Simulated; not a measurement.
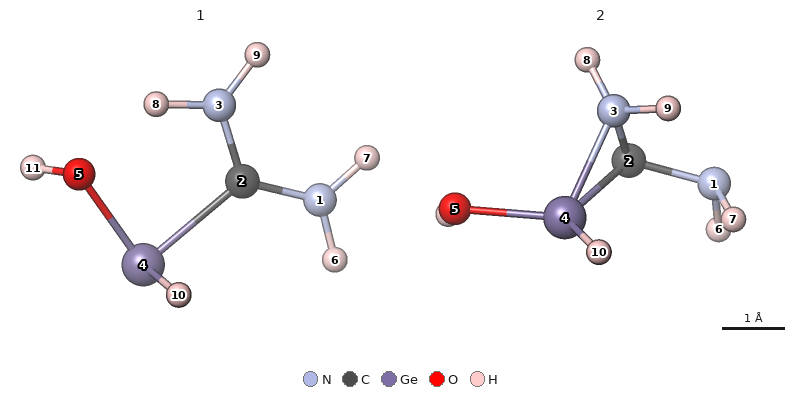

Two geometries of CH$_{6}$GeN$_{2}$O, drawn at one scale. One is the start of a relaxation, the other its converged end. Style: ball-and-stick. Shown at a tilt.

All numbers below come from an electronic-structure code, RKS PBE-D4/def2-SVP. (no spin polarisation; force threshold 0.02 eV/Å; at most 50 steps)

> Which geometry has the lower energy?

Structure 1 is the relaxed one. The run was meant to prepare an end point of a later path (hydrogen shift) calculation, from a guessed geometry; whether the relaxed structure still is that end point isn't judged here. The largest moves after the best rigid fit, 1.28 Å, are those of H7 and H9. Largest moves by element: H 1.28 Å, Ge 1.14 Å, O 0.72 Å, C 0.70 Å, N 0.41 Å. Among the contacts that change: N3–Ge4 1.927 → 2.873 Å, C2–Ge4 1.974 → 2.102 Å, Ge4–O5 1.807 → 1.933 Å, Ge4–H10 1.499 → 1.616 Å. Bonds break, among them: N3–Ge4 (1.93 → 2.87 Å). Bond angles that change, for instance: N3–C2–Ge4 67.3° → 112.1°, C2–Ge4–H10 125.8° → 87.0°, O5–Ge4–H10 121.5° → 95.5°. After 20 geometry steps the energy has fallen by 93.4 kcal/mol. Largest force component: 3.3 eV/Å at the start, 0.018 eV/Å at the end. Cost: 50 s on 2 threads of AMD EPYC 7R43 64-Core Processor (Zen 3), on a shared host, peak memory 0.18 GiB.
